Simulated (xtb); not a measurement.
Energy and gradient calculation, with input and output: CH$_{3}$BClNO

CH$_{3}$BClNO, computed with GFN0-xTB (xtb 6.7.1).

The geometry was optimised with GFN2-xTB.

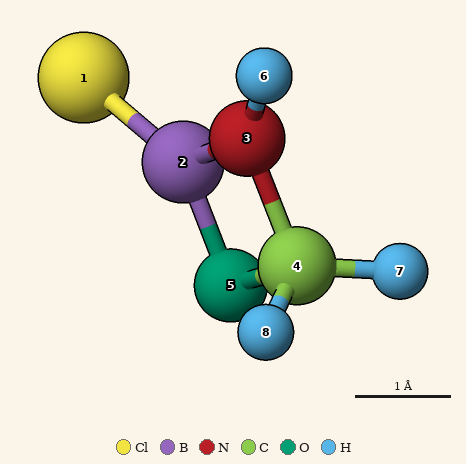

*The structure as given in the input (ball-and-stick view, seen at a tilt; atoms are numbered from 1 in the order of the input).*

**The input (start.xyz)**
```
8
start
Cl    -2.08647000     0.86010000     1.56311000
B     -0.87536000     0.27558000     0.53151000
N      0.52540000     0.37296000     0.48985000
C      0.45259000    -0.43701000    -0.70409000
O     -0.95782000    -0.50901000    -0.62303000
H      1.34618000     0.74334000     0.92726000
H      0.77749000     0.06472000    -1.62086000
H      0.91008000    -1.42768000    -0.61945000
```

**File .CHRG**
```
0
```

**File .UHF**
```
0
```

Run on 1 thread of Intel Xeon (Granite Rapids), 192 GiB of memory available, shared host.

Run as:
```bash
xtb start.xyz --grad --gfn 0 > run.log 2> xtb.err
```

**What the program printed**
```
* xtb version 6.7.1
   ID    Z sym.   atoms
    1   17 Cl     1
    2    5 B      2
    3    7 N      3
    4    6 C      4
    5    8 O      5
    6    1 H      6-8

           -------------------------------------------------
          |                Calculation Setup                |
           -------------------------------------------------

          program call               : xtb start.xyz --grad --gfn 0
          coordinate file            : start.xyz
          omp threads                :                     1

           -------------------------------------------------
          |                 G F N 0 - x T B                 |
           -------------------------------------------------

      * Hamiltonian:
        H0-scaling (s, p, d)           2.000000    2.486800    2.270000
        zeta-weighting                 1.000000
      * Dispersion:
        s8                             2.850000
        a1                             0.800000
        a2                             4.600000
        s9                             0.000000
      * Repulsion:
        kExp                           1.500000
        rExp                           1.000000
      * Coulomb:
        alpha                          0.000000
        third order                    atomic
        anisotropic                    false
      * Polar bond correction:
        rad-shift                      0.053700
        strength                      -0.012900
        en-exp                         3.484700
        en-scale                       0.509700

          ...................................................
          :                      SETUP                      :
          :.................................................:
          :  # basis functions                  32          :
          :  # atomic orbitals                  31          :
          :  # shells                           17          :
          :  # electrons                        28          :
          :  electronic temp.          300.0000000     K    :
          :  accuracy                    1.0000000          :
          :  -> integral cutoff          0.2500000E+02      :
          :  -> integral neglect         0.1000000E-07      :
          ...................................................
  Checking positiv definite overlap ...  done.

         #    Occupation            Energy/Eh            Energy/eV
      -------------------------------------------------------------
         1        2.0000           -0.9706213             -26.4120
       ...           ...                  ...                  ...
         8        2.0000           -0.5245282             -14.2731
         9        2.0000           -0.4751196             -12.9287
        10        2.0000           -0.4667980             -12.7022
        11        2.0000           -0.4611368             -12.5482
        12        2.0000           -0.4403396             -11.9823
        13        2.0000           -0.4311006             -11.7308
        14        2.0000           -0.4245197             -11.5518 (HOMO)
        15                         -0.1945768              -5.2947 (LUMO)
        16                         -0.1537449              -4.1836
        17                         -0.1464287              -3.9845
        18                         -0.1226282              -3.3369
        19                         -0.0924666              -2.5161
       ...                                ...                  ...
        31                          0.5607341              15.2584
      -------------------------------------------------------------
                  HL-Gap            0.2299429 Eh            6.2571 eV
             Fermi-level            0.0000000 Eh            0.0000 eV

 EHT (total)                   0 d,  0 h,  0 min,  0.001 sec
 EHT setup                      ...        0 min,  0.000 sec (  3.262%)
 Coordination number            ...        0 min,  0.000 sec (  1.566%)
 EEQ model density              ...        0 min,  0.000 sec (  1.570%)
 D4 Dispersion                  ...        0 min,  0.000 sec (  6.410%)
 Integral evaluation            ...        0 min,  0.000 sec ( 27.550%)
 Cholesky factorization         ...        0 min,  0.000 sec (  1.229%)
 Zeroth order Hamiltonian       ...        0 min,  0.000 sec ( 13.197%)
 Gradient calculation           ...        0 min,  0.001 sec ( 41.874%)

         :::::::::::::::::::::::::::::::::::::::::::::::::::::
         ::                     SUMMARY                     ::
         :::::::::::::::::::::::::::::::::::::::::::::::::::::
         :: total energy             -15.660437522756 Eh    ::
         :: gradient norm              0.066756646313 Eh/a0 ::
         :: HOMO-LUMO gap              6.257064710539 eV    ::
         ::.................................................::
         :: H0 energy                -15.683208094009 Eh    ::
         :: repulsion energy           0.125221348968 Eh    ::
         :: electrostat energy        -0.054826504196 Eh    ::
         :: -> Gsolv                   0.000000000000 Eh    ::
         ::    -> Gsasa                0.000000000000 Eh    ::
         ::    -> Gshift               0.000000000000 Eh    ::
         :: dispersion energy         -0.001930911224 Eh    ::
         :: short-range corr.         -0.045693362296 Eh    ::
         :: add. restraining           0.000000000000 Eh    ::
         :: total charge              -0.000000000000 e     ::
         :::::::::::::::::::::::::::::::::::::::::::::::::::::

           -------------------------------------------------
          |                Property Printout                |
           -------------------------------------------------

    * Orbital Energies and Occupations

         #    Occupation            Energy/Eh            Energy/eV
      -------------------------------------------------------------
         1        2.0000           -0.9706213             -26.4120
         2        2.0000           -0.7053919             -19.1947
         3        2.0000           -0.6746581             -18.3584
         4        2.0000           -0.6036063             -16.4250
         5        2.0000           -0.5788129             -15.7503
         6        2.0000           -0.5579995             -15.1839
         7        2.0000           -0.5269716             -14.3396
         8        2.0000           -0.5245282             -14.2731
         9        2.0000           -0.4751196             -12.9287
        10        2.0000           -0.4667980             -12.7022
        11        2.0000           -0.4611368             -12.5482
        12        2.0000           -0.4403396             -11.9823
        13        2.0000           -0.4311006             -11.7308
        14        2.0000           -0.4245197             -11.5518 (HOMO)
        15                         -0.1945768              -5.2947 (LUMO)
        16                         -0.1537449              -4.1836
        17                         -0.1464287              -3.9845
        18                         -0.1226282              -3.3369
        19                         -0.0924666              -2.5161
        20                         -0.0891797              -2.4267
        21                         -0.0653884              -1.7793
        22                         -0.0653416              -1.7780
        23                         -0.0602919              -1.6406
        24                         -0.0228962              -0.6230
        25                          0.0255839               0.6962
       ...                                ...                  ...
        31                          0.5607341              15.2584
      -------------------------------------------------------------
                  HL-Gap            0.2299429 Eh            6.2571 eV
             Fermi-level            0.0000000 Eh            0.0000 eV

     #   Z          covCN         q      C6AA      α(0)
     1  17 Cl       0.827    -0.097   100.148    15.297
     2   5 B        3.047     0.211    30.971     9.058
     3   7 N        2.663    -0.757    39.780     9.443
     4   6 C        4.203     0.471    15.764     5.710
     5   8 O        1.688    -0.248    17.975     5.736
     6   1 H        0.861     0.372     0.533     1.143
     7   1 H        0.924     0.024     2.667     2.554
     8   1 H        0.924     0.024     2.668     2.554

 Mol. C6AA /au·bohr⁶  :       1156.826386
 Mol. C8AA /au·bohr⁸  :      33605.317538
 Mol. α(0) /au        :         51.495416

Wiberg/Mayer (AO) data.
largest (>0.10) Wiberg bond orders for each atom

 ---------------------------------------------------------------------------
     #   Z sym  total        # sym  WBO       # sym  WBO       # sym  WBO
 ---------------------------------------------------------------------------
     1  17 Cl   1.025 --     2 B    0.939
     2   5 B    2.969 --     3 N    0.999     5 O    0.975     1 Cl   0.939
     3   7 N    2.999 --     2 B    0.999     4 C    0.965     6 H    0.941
     4   6 C    3.911 --     5 O    0.976     7 H    0.969     8 H    0.969
                             3 N    0.965
     5   8 O    2.079 --     4 C    0.976     2 B    0.975
     6   1 H    0.965 --     3 N    0.941
     7   1 H    1.004 --     4 C    0.969
     8   1 H    1.004 --     4 C    0.969
 ---------------------------------------------------------------------------

Topologies differ in total number of bonds
Writing topology from bond orders to xtbtopo.mol

 dipole moment from electron density (au)
     X       Y       Z
   0.8406   0.0255  -0.0780  total (Debye):    2.147

           -------------------------------------------------
          | TOTAL ENERGY              -15.660437522756 Eh   |
          | GRADIENT NORM               0.066756646313 Eh/α |
          | HOMO-LUMO GAP               6.257064710539 eV   |
           -------------------------------------------------

------------------------------------------------------------------------
------------------------------------------------------------------------
 total:
 *  cpu-time:     0 d,  0 h,  0 min,  0.008 sec
 * ratio c/w:     0.996 speedup
 SCF:
 *  cpu-time:     0 d,  0 h,  0 min,  0.001 sec
 * ratio c/w:     0.998 speedup
```

**Standard error**
```
normal termination of xtb
```

**Summary**

- outcome: converged
- electrons treated: 28
- total energy: −15.660438 hartree
- dispersion energy: −0.001931 hartree
- basis functions: 32
- largest force: 2.432 eV/Å
- HOMO: −11.55 eV
- LUMO: −5.29 eV
- dipole moment: 2.15 D
- peak memory: 0.068 GiB
